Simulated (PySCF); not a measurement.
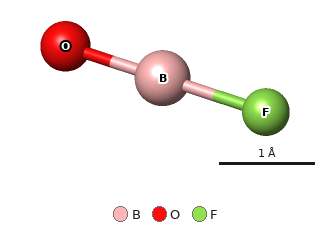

**Figure 1.** The structure as given in the input (ball-and-stick view, seen at a tilt).

**Frequency calculation, with input and output: BOF**

The run: frequency calculation of BOF. Method and program: RKS PBE0-D4/def2-TZVP, density fitting (PySCF 2.14.0).

The geometry comes from this level: PBE0-D4/def2-TZVP.

**Input file**
```python
import json, numpy as np
from pyscf import gto, scf, dft, mp, cc
EV, BOHR = 27.211386245988, 0.529177210903
mol = gto.M(atom="""
B -0.822734 0.843272 0.528501
O -1.290861 1.211234 -0.520196
F -0.324910 0.451224 1.643150
""", basis="def2-tzvp", charge=0, spin=0, max_memory=8670, verbose=0)
def mean_field(mol, dm=None):
    mf = dft.RKS(mol, xc="pbe0").density_fit()
    mf.conv_tol = 1e-9; mf.grids.level = 4
    mf.kernel(dm0=dm)
    if not mf.converged: mf = mf.newton().run(mf.mo_coeff, mf.mo_occ)
    assert mf.converged
    return mf
def d4(mol):
    from pyscf.dispersion.dftd4 import DFTD4Dispersion
    real = gto.M(atom=[(mol.atom_pure_symbol(i), mol.atom_coord(i)) for i in range(3)], unit='B', charge=mol.charge, spin=None, basis='def2-svp', verbose=0)
    r = DFTD4Dispersion(real, xc="pbe0", atm=True).get_dispersion(grad=True); return r["energy"], r["gradient"]
def energy_and_gradient(mol, dm=None):
    mf = mean_field(mol, dm); e, g = d4(mol)
    return mf, (mf.e_tot + e) * EV, (mf.nuc_grad_method().kernel()[:3] + g) * EV / BOHR
out = {}
from pyscf.hessian import thermo
mf = mean_field(mol); n = mol.natm; h = mf.Hessian().kernel(); x0 = mol.atom_coords()
for i in range(n):
    for a in range(3):
        g = []
        for s in (1, -1):
            x = x0.copy(); x[i, a] += s * 0.005; g.append(d4(mol.set_geom_(x, unit='B', inplace=False))[1])
        h[i, :, a, :] += (g[0] - g[1]) / 0.01
for i in range(n): h[i, i] -= h[i].sum(0)  # translational sum rule: the analytic Hessian lacks the grid's response
w = thermo.harmonic_analysis(mol, h, imaginary_freq=False)['freq_wavenumber']; r = w[w > 0] * 1.239842e-4; T = [298.15, 498.15, 698.15, 898.15]
print("Vibrations: " + " ".join(f"{a:.2f}" for a in w) + f" cm⁻¹, zero-point energy {r.sum() / 2:.6f} eV")
A = [r.sum() / 2 + 8.617333e-5 * t * np.log(1 - np.exp(-r / 8.617333e-5 / t)).sum() for t in T]
out.update(energy=(mf.e_tot + d4(mol)[0]) * EV, converged=True, hessian=(h.transpose(0, 2, 1, 3).reshape(3 * n, -1) * EV / BOHR**2).round(5).tolist(), temperatures=T, free_energy=A)
out['s2'] = mf.spin_square()[0]; out['nelec'] = mol.nelec
print(f"Total energy {out['energy']:.6f} eV, <S^2> {out['s2']:.4f}")
json.dump(out, open("out.json", "w"), default=float)
```

Run on 4 threads of Arm Neoverse V2, 23 GiB of memory available, shared host.

Command:
```bash
OMP_NUM_THREADS=4 python run.py
```

**Output**
```
Vibrations: 514.31 514.37 1033.12 2150.18 cm⁻¹, zero-point energy 0.261110 eV
Total energy -5439.013369 eV, <S^2> 0.0000
```

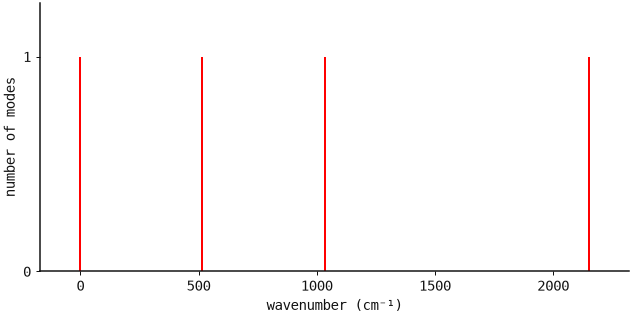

**Figure 2.** Harmonic vibrational wavenumbers from the force constants; neighbouring modes closer than 10 cm⁻¹ are counted in one stick. 4 modes from 0 to 2150 cm⁻¹, none imaginary.

**Summary**

- outcome: converged
- total energy: −5439.0134 eV
- wall time: 16 s (CPU time 56 s)
- peak memory: 1.3 GiB
